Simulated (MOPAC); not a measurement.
**CdSiSb2 at PM7: moving one setting at a time**

Aim: start from a run with usual settings and see what each changed setting does to the results.

Program: MOPAC 23.2.5. Level of theory: PM7, atoms fixed, no spin polarisation. These are calculated values, not measurements.

## 1. Starting point

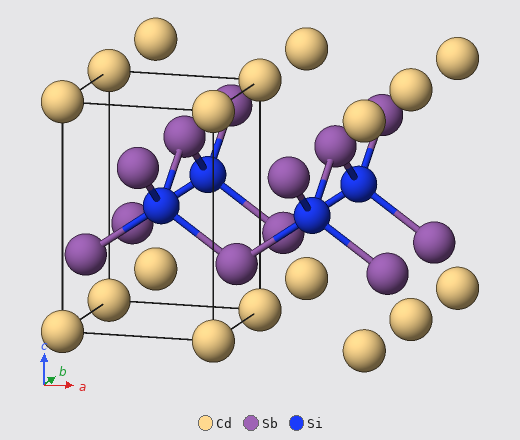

Start, viewed slightly off an axis; cadmium orange, antimony purple, silicon blue. 2×2×1 cells are drawn. Atoms on the faces are drawn again on the opposite ones.

Structure file:

```xyz
4
Lattice="4.3462 0.0000 0.0000 0.0000 4.3462 0.0000 0.0000 0.0000 6.4620" Properties=species:S:1:pos:R:3 pbc="T T T"
Cd    0.0000    0.0000    0.0000
Sb    0.0000    2.1731    1.7265
Si    2.1731    2.1731    3.2310
Sb    2.1731    0.0000    4.7356
```

The structure type (II-IV-V2 ordering on zincblende lattice) is imposed and need not be the compound's stable one.

## 2. The reference run

The gap of PM6 and PM7 is a difference of Hartree-Fock-like orbital energies, with no screening; it often comes out too large, and it hangs on the parameters.

run.mop reads:

```
PM7 1SCF GRADIENTS AUX(PRECISION=6) THREADS=1
crystal as a cluster of 2x2x2 conventional cells

Cd 0.000000 1 0.000000 1 0.000000 1
Sb 0.000000 1 2.173107 1 1.726475 1
Si 2.173107 1 2.173107 1 3.231018 1
Sb 2.173107 1 0.000000 1 4.735561 1
Cd 0.000000 1 0.000000 1 6.462035 1
Sb 0.000000 1 2.173107 1 8.188510 1
Si 2.173107 1 2.173107 1 9.693053 1
Sb 2.173107 1 0.000000 1 11.197596 1
Cd 0.000000 1 4.346214 1 0.000000 1
Sb 0.000000 1 6.519320 1 1.726475 1
Si 2.173107 1 6.519320 1 3.231018 1
Sb 2.173107 1 4.346214 1 4.735561 1
Cd 0.000000 1 4.346214 1 6.462035 1
Sb 0.000000 1 6.519320 1 8.188510 1
Si 2.173107 1 6.519320 1 9.693053 1
Sb 2.173107 1 4.346214 1 11.197596 1
Cd 4.346214 1 0.000000 1 0.000000 1
Sb 4.346214 1 2.173107 1 1.726475 1
Si 6.519320 1 2.173107 1 3.231018 1
Sb 6.519320 1 0.000000 1 4.735561 1
Cd 4.346214 1 0.000000 1 6.462035 1
Sb 4.346214 1 2.173107 1 8.188510 1
Si 6.519320 1 2.173107 1 9.693053 1
Sb 6.519320 1 0.000000 1 11.197596 1
Cd 4.346214 1 4.346214 1 0.000000 1
Sb 4.346214 1 6.519320 1 1.726475 1
Si 6.519320 1 6.519320 1 3.231018 1
Sb 6.519320 1 4.346214 1 4.735561 1
Cd 4.346214 1 4.346214 1 6.462035 1
Sb 4.346214 1 6.519320 1 8.188510 1
Si 6.519320 1 6.519320 1 9.693053 1
Sb 6.519320 1 4.346214 1 11.197596 1
Tv 8.692427 1 0.000000 1 0.000000 1
Tv 0.000000 1 8.692427 1 0.000000 1
Tv 0.000000 1 0.000000 1 12.924071 1
```

Run with:

```bash
$ mopac run.mop
```

Standard output, cut to the lines that bear on the results:

```text
[...]
           Empirical Formula: Cd8 Sb16 Si8  =    32 atoms
[...]
     SCF FIELD WAS ACHIEVED
[...]
                                                       MOPAC v23.2.5 Linux
          FINAL HEAT OF FORMATION =       9660.06303 KCAL/MOL =   40417.70372 KJ/MOL
          H.o.F. per unit cell    =       1207.50788 KCAL, for 8 unit cells, unit cell = Cd1 Sb2 Si1
          GRADIENT NORM           =       5622.08393          =       993.85343 PER ATOM
          IONIZATION POTENTIAL    =          6.564639 EV
          HOMO LUMO ENERGIES (EV) =         -6.565 -3.536
          NO. OF FILLED LEVELS    =         64
          MOLECULAR WEIGHT        =       3071.9640         POINT GROUP:  C1
          VOLUME OF UNIT CELL     =        976.521 CUBIC ANGSTROMS
          DENSITY                 =          5.224 GRAMS/CC
                              A   =          8.692 ANGSTROMS
                              B   =          8.692 ANGSTROMS
                              C   =         12.924 ANGSTROMS
[...]
                             CARTESIAN COORDINATES
   1   Cd        0.000000000     0.000000000     0.000000000
   2   Sb        0.000000000     2.173107000     1.726475000
   3   Si        2.173107000     2.173107000     3.231018000
   4   Sb        2.173107000     0.000000000     4.735561000
   5   Cd        0.000000000     0.000000000     6.462035000
   6   Sb        0.000000000     2.173107000     8.188510000
   7   Si        2.173107000     2.173107000     9.693053000
   8   Sb        2.173107000     0.000000000    11.197596000
   9   Cd        0.000000000     4.346214000     0.000000000
  10   Sb        0.000000000     6.519320000     1.726475000
  11   Si        2.173107000     6.519320000     3.231018000
  12   Sb        2.173107000     4.346214000     4.735561000
  13   Cd        0.000000000     4.346214000     6.462035000
[...]
              NET ATOMIC CHARGES AND DIPOLE CONTRIBUTIONS
  ATOM NO.   TYPE          CHARGE      No. of ELECS.   s-Pop       p-Pop       d-Pop
    1         Cd          -0.215155        2.2152     0.99211     1.22304
    2         Sb           0.490935        4.5091     1.71410     2.38439     0.41057
    3         Si          -0.215130        4.2151     0.73649     3.34417     0.13447
    4         Sb           0.320191        4.6798     1.72990     2.54207     0.40784
    5         Cd          -0.209176        2.2092     0.97614     1.23303
    6         Sb           0.322089        4.6779     1.72954     2.54043     0.40794
    7         Si          -0.215086        4.2151     0.73652     3.34407     0.13449
    8         Sb           0.490347        4.5097     1.71431     2.38488     0.41046
    9         Cd          -0.234553        2.2346     1.02128     1.21327
   10         Sb          -0.055402        5.0554     1.77580     2.88842     0.39118
   11         Si          -0.201673        4.2017     0.73739     3.32729     0.13699
   12         Sb           0.121602        4.8784     1.75617     2.72535     0.39688
[...]
 * JOB ENDED NORMALLY *
[...]
```

Wall time 64 s (1 thread of Arm Neoverse V2, shared host); peak memory 0.035 GiB.

Gap 3.03 eV. The 32 atoms of the cluster fold only a few k-points onto the zone centre, so gap and energy may not be converged in the cluster's size. The state is unphysical (a heat of formation of +302 kcal/mol an atom), so these numbers say nothing of the crystal.

## 3. Change: CUTOFP = 10

Edit run.mop of step 2 so:

```diff
@@ -1,2 +1,2 @@
-PM7 1SCF GRADIENTS AUX(PRECISION=6) THREADS=1
+PM7 1SCF CUTOFP=10 GRADIENTS AUX(PRECISION=6) THREADS=1
 crystal as a cluster of 2x2x2 conventional cells
```

Run with:

```bash
$ mopac run.mop
```

Standard output, cut to the lines that bear on the results:

```text
[...]
           Empirical Formula: Cd8 Sb16 Si8  =    32 atoms
[...]
     SCF FIELD WAS ACHIEVED
[...]
                                                       MOPAC v23.2.5 Linux
          FINAL HEAT OF FORMATION =       9654.50214 KCAL/MOL =   40394.43694 KJ/MOL
          H.o.F. per unit cell    =       1206.81277 KCAL, for 8 unit cells, unit cell = Cd1 Sb2 Si1
          GRADIENT NORM           =       5628.57665          =       995.00120 PER ATOM
          IONIZATION POTENTIAL    =          6.556955 EV
          HOMO LUMO ENERGIES (EV) =         -6.557 -3.486
          NO. OF FILLED LEVELS    =         64
          MOLECULAR WEIGHT        =       3071.9640         POINT GROUP:  C1
          VOLUME OF UNIT CELL     =        976.521 CUBIC ANGSTROMS
          DENSITY                 =          5.224 GRAMS/CC
                              A   =          8.692 ANGSTROMS
                              B   =          8.692 ANGSTROMS
                              C   =         12.924 ANGSTROMS
[...]
              NET ATOMIC CHARGES AND DIPOLE CONTRIBUTIONS
  ATOM NO.   TYPE          CHARGE      No. of ELECS.   s-Pop       p-Pop       d-Pop
    1         Cd          -0.270725        2.2707     1.07004     1.20068
    2         Sb           0.493949        4.5061     1.71872     2.37538     0.41196
    3         Si          -0.221617        4.2216     0.73283     3.35633     0.13246
    4         Sb           0.481235        4.5188     1.71971     2.38742     0.41163
    5         Cd          -0.270310        2.2703     1.06856     1.20175
    6         Sb           0.481203        4.5188     1.71972     2.38745     0.41163
    7         Si          -0.221661        4.2217     0.73282     3.35638     0.13246
    8         Sb           0.493907        4.5061     1.71873     2.37541     0.41195
    9         Cd          -0.252612        2.2526     1.03330     1.21932
   10         Sb          -0.019796        5.0198     1.78155     2.84493     0.39331
   11         Si          -0.196493        4.1965     0.73337     3.32312     0.14001
   12         Sb          -0.014585        5.0146     1.77917     2.83972     0.39569
[...]
 * JOB ENDED NORMALLY *
[...]
```

Wall time 22 s (1 thread of Arm Neoverse V2, shared host); peak memory 0.026 GiB.

Against the reference run the gap moves by +0.04 eV and the energy by -7.5 meV/atom. The state is unphysical (a heat of formation of +302 kcal/mol an atom), so these numbers say nothing of the crystal.

## 4. Change: method = MNDOD

Edit run.mop of step 3 so:

```diff
@@ -1,2 +1,2 @@
-PM7 1SCF CUTOFP=10 GRADIENTS AUX(PRECISION=6) THREADS=1
+MNDOD 1SCF GRADIENTS AUX(PRECISION=6) THREADS=1
 crystal as a cluster of 2x2x2 conventional cells
```

Run with:

```bash
$ mopac run.mop
```

Standard output:

```text
[... start of the log left out ...]
    25        Cd          4.3462      4.3462      0.0000
    26        Sb          4.3462      6.5193      1.7265
    27        Si          6.5193      6.5193      3.2310
    28        Sb          6.5193      4.3462      4.7356
    29        Cd          4.3462      4.3462      6.4620
    30        Sb          4.3462      6.5193      8.1885
    31        Si          6.5193      6.5193      9.6931
    32        Sb          6.5193      4.3462     11.1976

 Si: (MNDO/d): W.THIEL AND A.A.VOITYUK, J. PHYS. CHEM., 100, 616 (1996)
 Cd: (MNDO/d): W.THIEL AND A.A.VOITYUK, J. PHYS. CHEM., 100, 616 (1996)
 DATA ARE NOT AVAILABLE FOR ELEMENT NO. 51

          SOME ELEMENTS HAVE BEEN SPECIFIED FOR WHICH
          NO PARAMETERS ARE AVAILABLE.  CALCULATION STOPPED.

          Parameters for some elements are missing

           Empirical Formula: Cd8 Sb16 Si8  =    32 atoms

 ******************************************************************************
 *                                                                            *
 *     Error and normal termination messages reported in this calculation     *
 *                                                                            *
 * Parameters for some elements are missing                                   *
 * JOB ENDED NORMALLY                                                         *
 *                                                                            *
 ******************************************************************************

 TOTAL JOB TIME:             0.00 SECONDS

 == MOPAC DONE ==
```

Wall time 0.04 s (1 thread of Arm Neoverse V2, shared host); peak memory 0.014 GiB.

The program refused the job: «Parameters for some elements are missing».

## 5. Change: CUTOFP = 40

Edit run.mop of step 4 so:

```diff
@@ -1,2 +1,2 @@
-MNDOD 1SCF GRADIENTS AUX(PRECISION=6) THREADS=1
+PM7 1SCF CUTOFP=40 GRADIENTS AUX(PRECISION=6) THREADS=1
 crystal as a cluster of 2x2x2 conventional cells
```

Run with:

```bash
$ mopac run.mop
```

Standard output:

```text
[... start of the log left out ...]
    24        Sb          6.5193      0.0000     11.1976
    25        Cd          4.3462      4.3462      0.0000
    26        Sb          4.3462      6.5193      1.7265
    27        Si          6.5193      6.5193      3.2310
    28        Sb          6.5193      4.3462      4.7356
    29        Cd          4.3462      4.3462      6.4620
    30        Sb          4.3462      6.5193      8.1885
    31        Si          6.5193      6.5193      9.6931
    32        Sb          6.5193      4.3462     11.1976

 General Reference for PM7:
 "Optimization of Parameters for Semiempirical Methods VI: More Modifications to the
 NDDO Approximations and Re-optimization of Parameters", J. J. P. Stewart, J. Mol. Mod., 1:32, 19 (2013)

           Empirical Formula: Cd8 Sb16 Si8  =    32 atoms

          Excessive size of lattice vector summation
          To avoid this problem, pack atoms more tightly in the central unit cell (try MAKPOL)
          To over-ride this safety check, add keyword 'GEO-OK'

 ******************************************************************************
 *                                                                            *
 *     Error and normal termination messages reported in this calculation     *
 *                                                                            *
 * Excessive size of lattice vector summation                                 *
 * JOB ENDED NORMALLY                                                         *
 *                                                                            *
 ******************************************************************************

 TOTAL JOB TIME:             0.00 SECONDS

 == MOPAC DONE ==
```

It took 0.04 s on 1 thread of Arm Neoverse V2, shared host; peak memory 0.014 GiB.

The program refused the job: «Excessive size of lattice vector summation».

## 6. Change: method = PM6-ORG

Edit run.mop of step 5 so:

```diff
@@ -1,2 +1,2 @@
-PM7 1SCF CUTOFP=40 GRADIENTS AUX(PRECISION=6) THREADS=1
+PM6-ORG 1SCF GRADIENTS AUX(PRECISION=6) THREADS=1
 crystal as a cluster of 2x2x2 conventional cells
```

Run with:

```bash
$ mopac run.mop
```

Standard output:

```text
[... start of the log left out ...]
    22        Sb          4.3462      2.1731      8.1885
    23        Si          6.5193      2.1731      9.6931
    24        Sb          6.5193      0.0000     11.1976
    25        Cd          4.3462      4.3462      0.0000
    26        Sb          4.3462      6.5193      1.7265
    27        Si          6.5193      6.5193      3.2310
    28        Sb          6.5193      4.3462      4.7356
    29        Cd          4.3462      4.3462      6.4620
    30        Sb          4.3462      6.5193      8.1885
    31        Si          6.5193      6.5193      9.6931
    32        Sb          6.5193      4.3462     11.1976

          DATA ARE NOT AVAILABLE FOR ELEMENT NO. 14
          DATA ARE NOT AVAILABLE FOR ELEMENT NO. 48
          DATA ARE NOT AVAILABLE FOR ELEMENT NO. 51

          Parameters for some elements are missing

           Empirical Formula: Cd8 Sb16 Si8  =    32 atoms

 ******************************************************************************
 *                                                                            *
 *     Error and normal termination messages reported in this calculation     *
 *                                                                            *
 * Parameters for some elements are missing                                   *
 * JOB ENDED NORMALLY                                                         *
 *                                                                            *
 ******************************************************************************

 TOTAL JOB TIME:             0.00 SECONDS

 == MOPAC DONE ==
```

It took 0.04 s on 1 thread of Arm Neoverse V2, shared host; peak memory 0.014 GiB.

The program refused the job: «Parameters for some elements are missing».

## 7. Change: CHARGE = 2

Edit run.mop of step 6 so:

```diff
@@ -1,2 +1,2 @@
-PM6-ORG 1SCF GRADIENTS AUX(PRECISION=6) THREADS=1
+PM7 1SCF CHARGE=2 GRADIENTS AUX(PRECISION=6) THREADS=1
 crystal as a cluster of 2x2x2 conventional cells
```

Run with:

```bash
$ mopac run.mop
```

Standard output:

```text
[... start of the log left out ...]
                              PM7 CALCULATION RESULTS

 *******************************************************************************
 *  PM7        - The PM7 Hamiltonian to be used
 *
 *
 *
 *                 CHARGE ON SYSTEM = +2
 *
 *
 *

          INFINITE SYSTEMS MUST HAVE A ZERO CHARGE ON THE UNIT CELL

          Unit cell has a charge. Correct fault and re-submit
 *
 *  Errors detected in keywords.  Job stopped here to avoid wasting time.
 *
 *******************************************************************************

 ******************************************************************************
 *                                                                            *
 *     Error and normal termination messages reported in this calculation     *
 *                                                                            *
 * Unit cell has a charge. Correct fault and re-submit                        *
 * JOB ENDED NORMALLY                                                         *
 *                                                                            *
 ******************************************************************************

 TOTAL JOB TIME:             0.00 SECONDS

 == MOPAC DONE ==
```

Wall time 0.04 s (1 thread of Arm Neoverse V2, shared host); peak memory 0.014 GiB.

The program refused the job: «Unit cell has a charge. Correct fault and re-submit».

## 8. Change: cluster = 1x1x1

run.mop reads:

```
PM7 1SCF GRADIENTS AUX(PRECISION=6) THREADS=1
crystal as a cluster of 1x1x1 conventional cells

Cd 0.000000 1 0.000000 1 0.000000 1
Sb 0.000000 1 2.173107 1 1.726475 1
Si 2.173107 1 2.173107 1 3.231018 1
Sb 2.173107 1 0.000000 1 4.735561 1
Tv 4.346214 1 0.000000 1 0.000000 1
Tv 0.000000 1 4.346214 1 0.000000 1
Tv 0.000000 1 0.000000 1 6.462035 1
```

Run with:

```bash
$ mopac run.mop
```

Standard output:

```text
[... start of the log left out ...]

          CARTESIAN COORDINATES

    NO.       ATOM           X           Y           Z

     1        Cd          0.0000      0.0000      0.0000
     2        Sb          0.0000      2.1731      1.7265
     3        Si          2.1731      2.1731      3.2310
     4        Sb          2.1731      0.0000      4.7356

 General Reference for PM7:
 "Optimization of Parameters for Semiempirical Methods VI: More Modifications to the
 NDDO Approximations and Re-optimization of Parameters", J. J. P. Stewart, J. Mol. Mod., 1:32, 19 (2013)

           Empirical Formula: Cd Sb2 Si  =     4 atoms

          Excessive size of lattice vector summation
          To avoid this problem, pack atoms more tightly in the central unit cell (try MAKPOL)
          To over-ride this safety check, add keyword 'GEO-OK'

 ******************************************************************************
 *                                                                            *
 *     Error and normal termination messages reported in this calculation     *
 *                                                                            *
 * Excessive size of lattice vector summation                                 *
 * JOB ENDED NORMALLY                                                         *
 *                                                                            *
 ******************************************************************************

 TOTAL JOB TIME:             0.00 SECONDS

 == MOPAC DONE ==
```

Run time: 0.04 s. Hardware: 1 thread of Arm Neoverse V2, shared host; peak memory 0.014 GiB.

The program refused the job: «Excessive size of lattice vector summation».

(Continued in part 2 of 2.)
